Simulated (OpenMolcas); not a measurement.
## Excited-state calculation of NClO (part 1 of 2)

System: NClO (nitrosyl chloride), SMILES O=NCl.
Method: FCI/STO-3G, RHF (OpenMolcas 26.06).

The geometry comes from this level: GFN2-xTB.

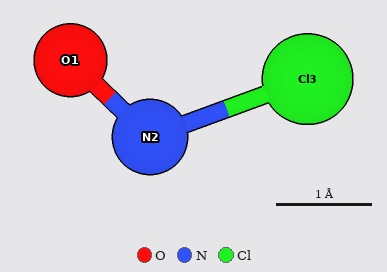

*The structure as given in the input (ball-and-stick view, seen on its broad side; atoms are numbered from 1 in the order of the input).*

Bond lengths as drawn: Cl–N 1.79 Å and N–O 1.16 Å.

**Summary**

- outcome: converged
- total energy: −582.235387 hartree
- basis functions: 19
- lowest singlet excitation: 2.85 eV
- hardware: 1 thread of Arm Neoverse V2, 24 GiB of memory available, shared host
- wall time: 60 s
- peak memory: 0.37 GiB

**Input**
```
* ClNO full CI
&GATEWAY
BasLib = $CurrDir
Coord
3
angstrom
O        0.995450      -0.326040       0.512650
N        0.005860      -0.551390      -0.056070
Cl      -1.001310       0.877440      -0.456580
Basis = STO-3G
Group = NoSym
&SEWARD
&RASSCF
FileOrb = $CurrDir/step1.ScfOrb
Spin = 1
Nactel = 18 0 0
Inactive = 7
Ras2 = 12
CIRoot = 4 4 1
OrbListing = Nothing
CIOnly
&RASSI
NrOfJobIphs = 1 all
```

Launch command:
```bash
export MOLCAS_MEM=1860
pymolcas step3.inp > step3.log
```

**What the program printed**
```
--- Start Module: gateway ---

                                              &GATEWAY

                       available to each process: 1.9 GB of memory, 1 thread

 Basis Set     1 Label: O.STO-3G
 Basis set is read from library:.
 basistype.tbl is not found

 Basis Set     2 Label: N.STO-3G
 Basis set is read from library:.
 basistype.tbl is not found

 Basis Set     3 Label: CL.STO-3G
 Basis set is read from library:.
 basistype.tbl is not found

++    Symmetry information:
      ---------------------

                    Character Table for C1

                             E
                    a        1  x, y, xy, Rz, z, xz, Ry, yz, Rx, I
--

++    Basis set information:
      ----------------------

      Basis set label: O.STO-3G.........

      Electronic valence basis set:
      ------------------
      Associated Effective Charge   8.000000 au
      Associated Actual Charge      8.000000 au
      Nuclear Model: Point charge

      Shell  nPrim  nBasis  Cartesian Spherical Contaminant
         s       6       2        X
         p       3       1        X

      Basis set label: N.STO-3G.........

      Electronic valence basis set:
      ------------------
      Associated Effective Charge   7.000000 au
      Associated Actual Charge      7.000000 au
      Nuclear Model: Point charge

      Shell  nPrim  nBasis  Cartesian Spherical Contaminant
         s       6       2        X
         p       3       1        X

      Basis set label: CL.STO-3G.........

      Electronic valence basis set:
      ------------------
      Associated Effective Charge  17.000000 au
      Associated Actual Charge     17.000000 au
      Nuclear Model: Point charge

      Shell  nPrim  nBasis  Cartesian Spherical Contaminant
         s       9       3        X
         p       6       2        X
--

++    Molecular structure info:
      -------------------------

                    ************************************************
                    **** Cartesian Coordinates / bohr, angstrom ****
                    ************************************************

     Center  Label                x              y              z                     x              y              z
        1      O1               1.881128      -0.616126       0.968768              0.995450      -0.326040       0.512650
        2      N2               0.011074      -1.041976      -0.105957              0.005860      -0.551390      -0.056070
        3      CL3             -1.892202       1.658121      -0.862811             -1.001310       0.877440      -0.456580

                    ***************************************
                    *    InterNuclear Distances / bohr    *
                    ***************************************

               1 O1            2 N2            3 CL3
    1 O1       0.000000
    2 N2       2.198519        0.000000
    3 CL3      4.771258        3.389072        0.000000

                    *******************************************
                    *    InterNuclear Distances / angstrom    *
                    *******************************************

               1 O1            2 N2            3 CL3
    1 O1       0.000000
    2 N2       1.163406        0.000000
    3 CL3      2.524841        1.793420        0.000000
--

            Nuclear Potential Energy             89.08856405 au

--- Stop Module: gateway /rc=_RC_ALL_IS_WELL_ ---

--- Start Module: seward ---

                                              &SEWARD

                       available to each process: 1.9 GB of memory, 1 thread

               SEWARD will generate:
                  Multipole Moment integrals up to order  2
                  Kinetic Energy integrals
                  Nuclear Attraction integrals (point charge)
                  One-Electron Hamiltonian integrals
                  Velocity integrals
                  Orbital angular momentum around ( -0.5530   0.5162  -0.2487 )
                  Velocity quadrupole around ( -0.5530   0.5162  -0.2487 )
                  Two-Electron Repulsion integrals

                   Integrals are discarded if absolute value <: 1.00E-14
                   Integral cutoff threshold is set to       <: 1.00E-16

            Nuclear Potential Energy             89.08856405 au

      Basis set specifications :
      Symmetry species         a
      Basis functions           19

--- Stop Module: seward /rc=_RC_ALL_IS_WELL_ ---

--- Start Module: rasscf ---

                                              &RASSCF

                       available to each process: 1.9 GB of memory, 1 thread

      Header of the ONEINT file:
      --------------------------

      OrdInt status: non-squared

      Cartesian coordinates in angstrom:
      -----------------------------------------------------
      No.  Label        X            Y            Z
      -----------------------------------------------------
       1   O1         0.99545000  -0.32604000   0.51265000
       2   N2         0.00586000  -0.55139000  -0.05607000
       3   CL3       -1.00131000   0.87744000  -0.45658000
      -----------------------------------------------------
      Nuclear repulsion energy =   89.08856405

++    Wave function specifications:
      -----------------------------

      Number of closed shell electrons          14
      Number of electrons in active shells      18
      Max number of holes in RAS1 space          0
      Max nr of electrons in RAS3 space          0
      Number of inactive orbitals                7
      Number of active orbitals                 12
      Number of secondary orbitals               0
      Spin quantum number                      0.0
      State symmetry                             1
--

++    Orbital specifications:
      -----------------------

      Symmetry species                           1
                                                 a
      Frozen orbitals                            0
      Inactive orbitals                          7
      Active orbitals                           12
      RAS1 orbitals                              0
      RAS2 orbitals                             12
      RAS3 orbitals                              0
      Secondary orbitals                         0
      Deleted orbitals                           0
      Number of basis functions                 19
--

++    CI expansion specifications:
      ----------------------------

      Number of CSFs                         15730
      Number of spin combinations            24310
      Number of determinants                 48400
      Number of root(s) required                 4
      Root chosen for geometry opt.              4
      CI roots used                              1     2     3     4
      weights                                0.250 0.250 0.250 0.250
      highest root included in the CI            4
      max. size of the explicit Hamiltonian    200
--

++    Optimization specifications:
      ----------------------------

      RASSCF algorithm: Conventional
      Maximum number of macro iterations       200
      Maximum number of SX iterations          100
      Threshold for RASSCF energy            1.000E-08
      Threshold for max MO rotation          1.000E-01
      Threshold for max BLB element          1.000E-04
      Level shift parameter                  5.000E-01
      Make Quasi-Newton update
--

      The MO-coefficients are taken from the file:
      step1.ScfOrb
      Title: SCF orbitals

      Total molecular charge    0.00

      ************************************************************************************************************************
      *                                            Wave function control section                                             *
      ************************************************************************************************************************

                                         CASCI only, no orbital optimization will be done.
                                         -------------------------------------------------

          iter iter root      energy       change     param      element    value   shift minimum  type update hh:mm:ss
 Nr of preliminary CI iterations:  16
        1   1    0    0  -582.10926334    0.00E+00   0.00E+00    3  19 1 -5.44E-03*  0.00   0.00    SX    NO    0:00:09

      ************************************************************************************************************************
                                                      Wave function printout:
                       occupation of active orbitals, and spin coupling of open shells (u,d: Spin up or down)
      ************************************************************************************************************************

      Note: transformation to natural orbitals
      has been made, which may change the order of the CSFs.

      printout of CI-coefficients larger than  0.05 for root  1
      energy=    -582.235387
      conf/sym  111111111111     Coeff  Weight
             1  222222222000   0.93309 0.87065
             3  2222222u2d00  -0.05301 0.00281
            11  22222222u0d0   0.06466 0.00418
            15  2222222udud0  -0.05895 0.00347
            20  2222222uudd0   0.08069 0.00651
            31  222222220020  -0.13429 0.01803
           178  22222u2d2200   0.07057 0.00498
           600  222u222220d0  -0.06228 0.00388
          1436  222220222200  -0.15720 0.02471
          1647  222u2d222ud0  -0.07204 0.00519
          3651  2222uu222d0d   0.06379 0.00407
          3746  222u2u222dd0  -0.06565 0.00431

      printout of CI-coefficients larger than  0.05 for root  2
      energy=    -582.130754
      conf/sym  111111111111     Coeff  Weight
             2  22222222ud00  -0.88698 0.78674
             4  222222u22d00   0.16939 0.02869
            14  222222220ud0  -0.20683 0.04278
            16  222222u2dud0   0.05455 0.00298
           177  22222u22d200  -0.05668 0.00321
           179  22222ud22200   0.05132 0.00263
           386  2222u2222d00   0.07484 0.00560
           596  222u22222d00   0.16635 0.02767
           598  222u222d2200  -0.05567 0.00310
           604  222u2222udd0   0.06570 0.00432
          1021  2u222222dud0  -0.05311 0.00282
          1646  222u2d222200   0.13909 0.01935
          1751  22u22d222200  -0.05531 0.00306
          2592  222022222ud0   0.06739 0.00454
          2597  22202222ud20   0.06625 0.00439
          3747  222u2u22d2d0   0.05610 0.00315

      printout of CI-coefficients larger than  0.05 for root  3
      energy=    -582.038482
      conf/sym  111111111111     Coeff  Weight
             2  22222222ud00   0.14516 0.02107
             4  222222u22d00   0.78600 0.61780
             9  222222ud2200   0.05182 0.00269
            14  222222220ud0   0.10635 0.01131
            16  222222u2dud0   0.22628 0.05120
            19  222222022ud0  -0.10609 0.01126
            21  222222u2udd0  -0.41930 0.17581
            38  222222u20d20  -0.06828 0.00466
           177  22222u22d200  -0.08089 0.00654
           189  22222ud2u2d0  -0.05380 0.00289
           386  2222u2222d00  -0.06840 0.00468
           596  222u22222d00   0.12267 0.01505
           606  222u22u22dd0  -0.05072 0.00257
          1650  222u2du222d0  -0.07449 0.00555
          2599  222022u22d20  -0.08199 0.00672
          3749  222u2ud222d0  -0.08524 0.00727

      printout of CI-coefficients larger than  0.05 for root  4
      energy=    -582.032430
      conf/sym  111111111111     Coeff  Weight
             1  222222222000  -0.10941 0.01197
             3  2222222u2d00  -0.72204 0.52134
             8  222222202200  -0.07346 0.00540
            11  22222222u0d0   0.34827 0.12129
            13  222222u220d0  -0.07141 0.00510
            15  2222222udud0  -0.25300 0.06401
            18  222222ud2ud0   0.07662 0.00587
            20  2222222uudd0   0.37222 0.13855
            22  222222uu2dd0   0.11548 0.01333
            31  222222220020   0.07673 0.00589
            37  2222222u0d20   0.08530 0.00728
           178  22222u2d2200  -0.05381 0.00290
           184  22222u22udd0   0.05161 0.00266
           600  222u222220d0  -0.07765 0.00603
           605  222u222u2dd0   0.06649 0.00442
          1436  222220222200   0.07489 0.00561
          1649  222u2d2u22d0   0.06963 0.00485
          2598  2220222u2d20   0.08382 0.00703
          3748  222u2u2d22d0   0.08029 0.00645

      Natural orbitals and occupation numbers for root  1
      sym 1:   1.999304   1.999634   1.990864   1.971723   1.973946   1.906042   1.997466   1.987287   1.927377   0.117360
               0.099589   0.029408

      Natural orbitals and occupation numbers for root  2
      sym 1:   1.997896   1.999277   1.984364   1.917608   1.966036   1.959148   1.998590   1.998009   1.029333   1.041122
               0.080832   0.027785

      Natural orbitals and occupation numbers for root  3
      sym 1:   1.999561   1.997854   1.992401   1.964997   1.978702   1.961032   1.030482   1.998910   1.914026   1.038637
               0.094335   0.029063

      Natural orbitals and occupation numbers for root  4
      sym 1:   1.997676   1.999539   1.999007   1.956832   1.976330   1.952700   1.989703   1.177914   1.792366   0.873692
               0.254720   0.029520

      ************************************************************************************************************************
      *                                                    Final results                                                     *
      ************************************************************************************************************************

++    Final optimization conditions:
      ------------------------------
```
